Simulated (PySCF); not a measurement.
# C6H5F3O: runs on many settings

Which settings matter for C6H5F3O (`CC=C=CC(=O)C(F)(F)F`), and how do bad ones show?

Computed with PySCF 2.14.0, with density-fitted response routines of our own, on a single molecule, in the gas phase or a continuum. Atoms count from 0, in the outputs and in this text.

## Step 1: Starting geometry

15 atoms, charge 0, multiplicity 1; geometry from: GFN2-xTB.

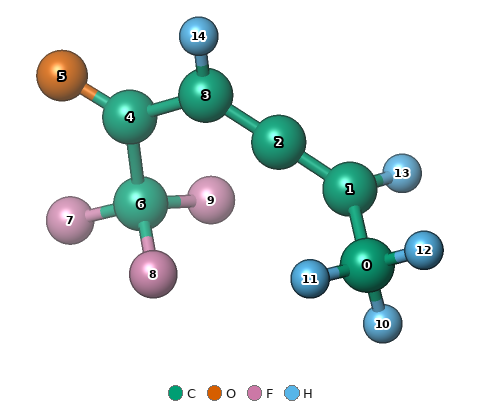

The starting geometry (carbon teal, oxygen orange, fluorine pink, hydrogen blue), atoms numbered; sticks join atoms by distance.

## Step 2: Shielding tensors: PBE0/pcSseg-1

The job: settings as JSON, then the geometry in Å.

```
{"job": {"kind": "nmr", "xc": "PBE0", "basis": "pcSseg-1"}, "charge": 0, "multiplicity": 1}
C     -2.125905     0.498449     1.270551
C     -1.588144    -0.272942     0.106087
C     -0.426698    -0.830769     0.056463
C      0.763714    -1.384882     0.004460
C      1.945189    -0.699919    -0.484404
O      3.050739    -1.166327    -0.575567
C      1.693576     0.781608    -0.902667
F      2.796511     1.365789    -1.363411
F      1.254780     1.519236     0.133502
F      0.759163     0.883098    -1.864740
H     -2.412093     1.495549     0.941435
H     -1.382765     0.582579     2.057849
H     -3.012033    -0.000304     1.660532
H     -2.243566    -0.356301    -0.752211
H      0.923119    -2.406875     0.323277
```

Method: GIAO PBE0/pcSseg-1 NMR shielding, non-relativistic, gas phase.

Launch:

```bash
$ OMP_NUM_THREADS=1 python probes_run.py task.json out
```

This one command runs all jobs of the session in turn.

Log:

```text
coarse grid: 13960 points
cycle   1  E = -605.3089975792  dE =  1.779e+00  |g| = 1.174e+00  |ddm| = 3.792e+00
cycle   2  E = -604.5445824415  dE =  7.644e-01  |g| = 2.376e+00  |ddm| = 2.808e+00
cycle   3  E = -605.5411577731  dE = -9.966e-01  |g| = 3.150e-01  |ddm| = 2.255e+00
cycle   4  E = -605.5577885335  dE = -1.663e-02  |g| = 1.402e-01  |ddm| = 3.868e-01
cycle   5  E = -605.5612488742  dE = -3.460e-03  |g| = 2.811e-02  |ddm| = 1.323e-01
cycle   6  E = -605.5614045808  dE = -1.557e-04  |g| = 1.091e-02  |ddm| = 2.588e-02
cycle   7  E = -605.5614313733  dE = -2.679e-05  |g| = 3.286e-03  |ddm| = 1.145e-02
cycle   8  E = -605.5614334878  dE = -2.114e-06  |g| = 8.053e-04  |ddm| = 3.432e-03
final grid: 140128 points
cycle   9  E = -605.6508957510  dE = -2.941e-05  |g| = 1.285e-02  |ddm| = 4.576e-02
cycle  10  E = -605.6508013999  dE =  9.435e-05  |g| = 2.569e-02  |ddm| = 3.159e-02
cycle  11  E = -605.6509274323  dE = -1.260e-04  |g| = 2.662e-03  |ddm| = 2.287e-02
cycle  12  E = -605.6509288406  dE = -1.408e-06  |g| = 3.688e-04  |ddm| = 2.124e-03
cycle  13  E = -605.6509288588  dE = -1.821e-08  |g| = 2.118e-04  |ddm| = 4.400e-04
cycle  14  E = -605.6509288697  dE = -1.091e-08  |g| = 5.055e-05  |ddm| = 2.111e-04
cycle  15  E = -605.6509288702  dE = -4.886e-10  |g| = 1.429e-05  |ddm| = 4.161e-05
converged SCF energy = -605.6509288702

GIAO shielding tensors (ppm)
atom      isotropic    diamagn.    paramagn.     s11        s22        s33       span
  0 C      170.674     248.512     -77.838    161.081    168.736    182.203     21.122
  1 C       87.328     262.237    -174.909     -6.825    106.545    162.263    169.088
  2 C      -45.931     263.863    -309.794    -88.118    -34.715    -14.961     73.157
  3 C       92.358     256.358    -164.000     30.697    102.614    143.764    113.066
  4 C       -0.137     252.398    -252.535    -97.436     12.695     84.330    181.766
  5 O     -319.498     395.038    -714.536   -921.561   -396.738    359.805   1281.366
  6 C       60.931     241.356    -180.426     46.109     54.207     82.476     36.367
  7 F      271.575     466.017    -194.442    192.493    278.790    343.441    150.948
  8 F      248.589     478.309    -229.720    165.297    246.580    333.891    168.594
  9 F      247.661     477.135    -229.474    161.229    246.212    335.543    174.314
 10 H       29.641      29.414       0.227     25.560     27.694     35.670     10.110
 11 H       29.670      30.670      -1.000     25.928     29.030     34.053      8.125
 12 H       29.689      27.458       2.231     25.298     27.142     36.626     11.328
 13 H       25.603      31.287      -5.684     23.410     26.341     27.059      3.650
 14 H       25.741      30.127      -4.386     22.986     26.505     27.732      4.745
```

Wall time 57 s (1 thread of Arm Neoverse N1, shared host); peak memory 0.85 GiB.

The references, computed at this level on geometries of the same kind, shield at (ppm): ¹H TMS 31.72, ¹³C TMS 186.9, ¹⁹F CFCl3 170.9, ¹⁷O H2O 336.1. Their shielding less the atom's gives the shift. The references are single molecules in the gas phase, so shifts against H2O, NH3, PH3, H3PO4 or CFCl3 are not on the usual liquid scales and can be off by tens of ppm. Atoms listed in one row are averaged.

```tsv
atoms	environment	σ (ppm)	δ (ppm)	δ scaled to CDCl3
C2	central carbon of an allene	-45.9	232.9	225.4
C4	ketone carbonyl carbon	-0.1	187.1	180.7
C6	CF3 carbon	60.9	126.0	121.1
C1	terminal carbon of a cumulated C=C=C unit	87.3	99.6	95.3
C3	terminal carbon of a cumulated C=C=C unit	92.4	94.6	90.4
C0	allylic methyl carbon	170.7	16.3	13.9
H13	hydrogen on a terminal carbon of a cumulated C=C=C unit	25.60	6.11	5.87
H14	hydrogen on a terminal carbon of a cumulated C=C=C unit	25.74	5.98	5.74
H10, H11, H12	hydrogen on an allylic methyl carbon	29.67	2.05	2.04
O5	ketone oxygen	-319.5	655.6	–
F7, F8, F9	fluorine of a CF3 group	255.9	-85.0	–
```

The scaled column applies a straight-line fit of computed shieldings to shifts measured in CDCl3; 19F shifts take a fit of their own (root-mean-square error 0.16 ppm for H, 1.9 ppm for C).

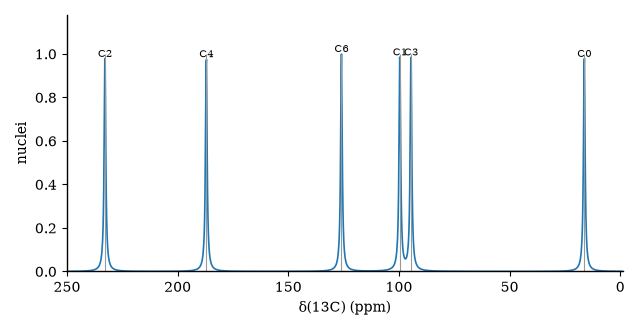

¹³C lines at the computed shifts, without couplings. Lines are broadened to a width of 0.87 ppm (Lorentzian).

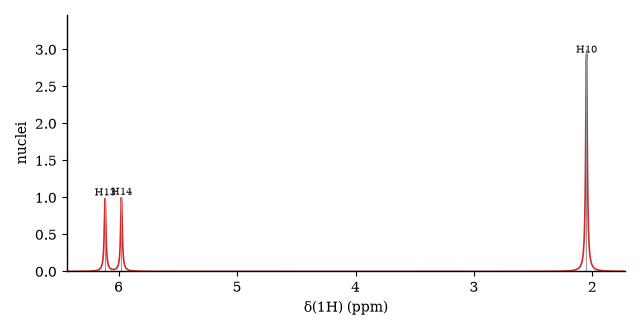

¹H lines at the computed shifts, without couplings. Lines are broadened to a width of 0.02 ppm (Lorentzian).

Charges from the same density, by scheme (e):

```tsv
atoms	Mulliken	IAO	Hirshfeld	ESP fit
C0	-0.22	-0.41	-0.10	-0.35
C1	-0.24	-0.15	-0.03	0.06
C2	0.08	0.07	0.02	-0.14
C3	-0.20	-0.26	-0.08	-0.26
C4	0.18	0.33	0.13	0.45
O5	-0.33	-0.37	-0.21	-0.43
C6	0.80	0.76	0.25	0.57
F7, F8, F9	-0.26	-0.27	-0.09	-0.20
```

IAO charges:

C0 -0.41; C1 -0.15; C2 0.07; C3 -0.26; C4 0.33; O5 -0.37; C6 0.76; F7 -0.26; F8 -0.28; F9 -0.28; H10 0.16; H11 0.16; H12 0.16; H13 0.18; H14 0.19

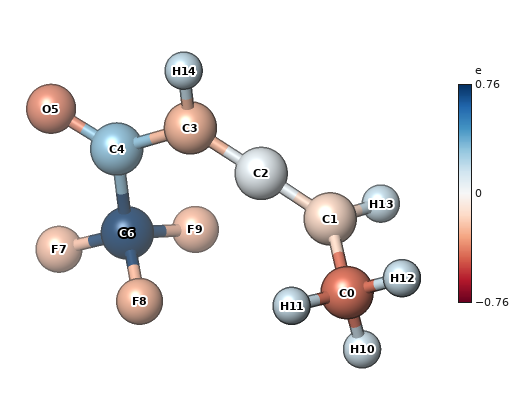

IAO charges, as colours on the atoms.

Mayer bond orders: C0–C1 1.07, C1–C2 1.92, C2–C3 1.68, C3–C4 1.09, C4–O5 1.97, C4–C6 0.91, C6–F7 1.03, C6–F8 0.98, C6–F9 0.98.

Orbitals, density, ELF and potential are computed afterwards from the orbital file.

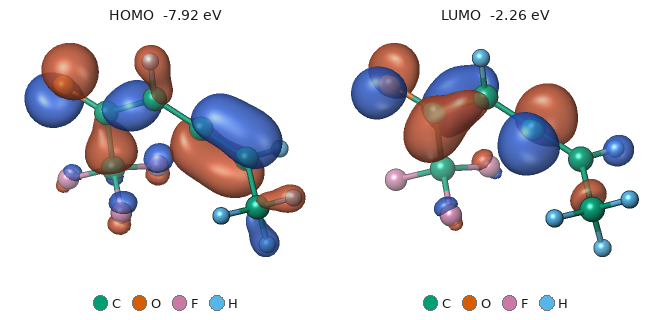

Frontier orbitals at PBE0/pcSseg-1; each surface holds 70 % of the orbital's density, blue and red mark the sign.

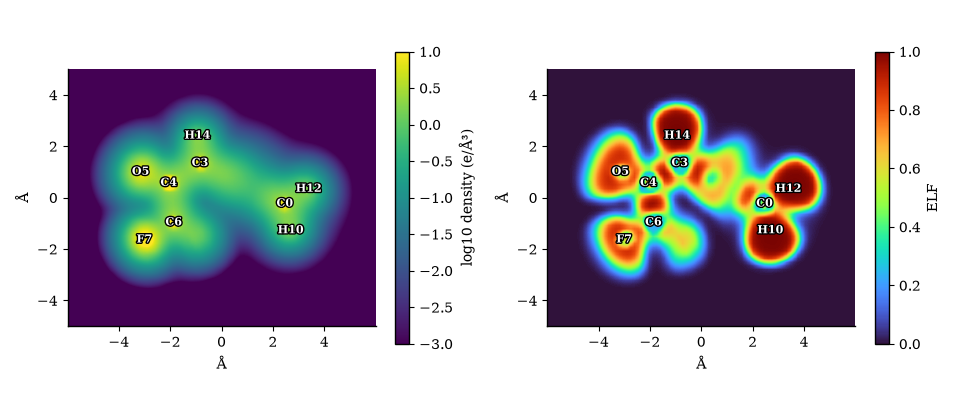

Density (left) and ELF (right) in a plane through or near 9 of the atoms.

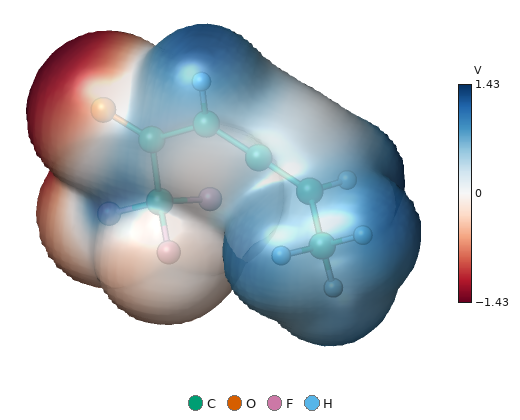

The potential that a unit positive charge feels on the 0.002 e/bohr³ surface, from -1.43 V near O5 to 1.34 V near H13.

## Step 3: TDDFT and polarisability: PBE0/def2-SVPD

Same as in step 2 but for these lines:

```diff
@@ -1,2 +1,2 @@
-{"job": {"kind": "nmr", "xc": "PBE0", "basis": "pcSseg-1"}, "charge": 0, "multiplicity": 1}
+{"job": {"kind": "uv", "xc": "PBE0", "basis": "def2-SVPD", "nstates": 6, "ntriplets": 2}, "charge": 0, "multiplicity": 1}
 C     -2.125905     0.498449     1.270551
```

Level: TDDFT PBE0/def2-SVPD, vertical, gas phase, core orbitals frozen in the response.

Log:

```text
coarse grid: 13960 points
cycle   1  E = -604.9585316483  dE =  1.702e+00  |g| = 1.114e+00  |ddm| = 9.276e+00
cycle   2  E = -604.2157429146  dE =  7.428e-01  |g| = 2.290e+00  |ddm| = 4.268e+00
cycle   3  E = -605.1780939259  dE = -9.624e-01  |g| = 3.040e-01  |ddm| = 3.190e+00
cycle   4  E = -605.1945718655  dE = -1.648e-02  |g| = 1.307e-01  |ddm| = 6.644e-01
cycle   5  E = -605.1977607874  dE = -3.189e-03  |g| = 2.801e-02  |ddm| = 2.042e-01
cycle   6  E = -605.1979247013  dE = -1.639e-04  |g| = 1.011e-02  |ddm| = 6.633e-02
cycle   7  E = -605.1979484428  dE = -2.374e-05  |g| = 3.111e-03  |ddm| = 3.227e-02
cycle   8  E = -605.1979504620  dE = -2.019e-06  |g| = 7.450e-04  |ddm| = 6.017e-03
final grid: 140128 points
cycle   9  E = -605.2876741425  dE = -2.509e-05  |g| = 1.231e-02  |ddm| = 1.526e-01
cycle  10  E = -605.2875857850  dE =  8.836e-05  |g| = 2.440e-02  |ddm| = 4.704e-02
cycle  11  E = -605.2877041769  dE = -1.184e-04  |g| = 2.729e-03  |ddm| = 3.164e-02
cycle  12  E = -605.2877057002  dE = -1.523e-06  |g| = 3.520e-04  |ddm| = 4.838e-03
cycle  13  E = -605.2877057206  dE = -2.042e-08  |g| = 1.745e-04  |ddm| = 9.982e-04
cycle  14  E = -605.2877057281  dE = -7.533e-09  |g| = 4.781e-05  |ddm| = 5.211e-04
cycle  15  E = -605.2877057286  dE = -4.623e-10  |g| = 1.424e-05  |ddm| = 1.206e-04
converged SCF energy = -605.2877057286

Static polarisability (au): isotropic 82.130, principal 57.282 65.732 123.376

Singlet excitations
state   eV       nm        f      main configurations
  1   3.7808    327.9   0.00022   H->L 0.91
  2   4.6857    264.6   0.00001   H-2->L 0.89
  3   5.7664    215.0   0.36520   H-1->L 0.91
  4   6.5199    190.2   0.00012   H-1->L+1 0.98
  5   6.8816    180.2   0.32871   H->L+1 0.73, H->L+2 0.11
  6   6.9674    177.9   0.05907   H->L+2 0.71, H->L+3 0.11, H->L+1 0.10

Triplet excitations (Tamm-Dancoff, eV): 3.2783 3.6708
```

Run time: 95 s. Hardware: 1 thread of Arm Neoverse N1, shared host; peak memory 1 GiB.

The orbitals next to the gap, with their largest atomic shares:

```tsv
orbital	eV	atoms
HOMO−3	-11.34	C0 38 %, H11 21 %, C1 14 %
HOMO−2	-8.85	O5 35 %, C2 20 %, C1 15 %
HOMO−1	-8.63	C3 35 %, C2 27 %, O5 14 %
HOMO	-7.98	O5 28 %, C1 19 %, C2 16 %
LUMO	-2.35	O5 26 %, C4 24 %, C2 22 %
LUMO+1	-0.34	C1 31 %, C2 29 %, C3 11 %
LUMO+2	0.32	C0 14 %, C3 14 %, C1 11 %
```

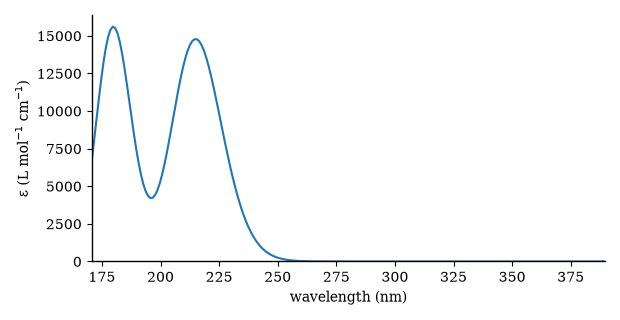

Absorption spectrum: each of the 6 states is a Gaussian band of 0.4 eV half-width at 1/e. Beyond the last state computed it falls off for lack of states.

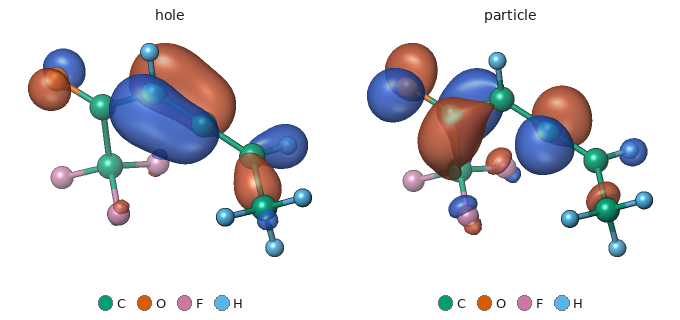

Leading natural transition orbitals of singlet state 3: the electron leaves the hole (left) for the particle orbital (right).

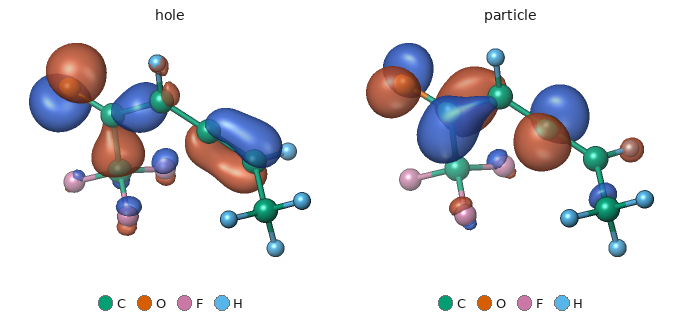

Leading natural transition orbitals of singlet state 1: the electron leaves the hole (left) for the particle orbital (right).

Further results of this job:

```tsv
property	computed
dipole moment (D)	4.68
polarisability (Å³)	12.17
HOMO–LUMO gap (eV)	5.63
−ε(HOMO) (eV)	7.98
```

## Step 4: Shielding tensors: mPW1PW91/cc-pVDZ-PP

Same as in step 3 but for these lines:

```diff
@@ -1,2 +1,2 @@
-{"job": {"kind": "uv", "xc": "PBE0", "basis": "def2-SVPD", "nstates": 6, "ntriplets": 2}, "charge": 0, "multiplicity": 1}
+{"job": {"kind": "nmr", "xc": "mPW1PW91", "basis": "cc-pVDZ-PP", "pop": false, "scf": {"level_shift": 2.0, "max_cycle": 87}, "gauge": [0, 0, 0]}, "charge": 0, "multiplicity": 1}
 C     -2.125905     0.498449     1.270551
```

With the program's defaults for keys left out, this is: mPW1PW91/cc-pVDZ-PP.

Log:

```text
KeyError: 'Element c (Z=6) not found in basis cc-pVDZ-PP version 0'
```

It took 0.02 s on 1 thread of Arm Neoverse N1, shared host.

Diagnosis: The basis cc-pVDZ-PP has no functions for an element of the molecule, so the input was refused before any integral. The remedy is to choose a basis that covers all elements.

(Part 1 of 2 ends here.)
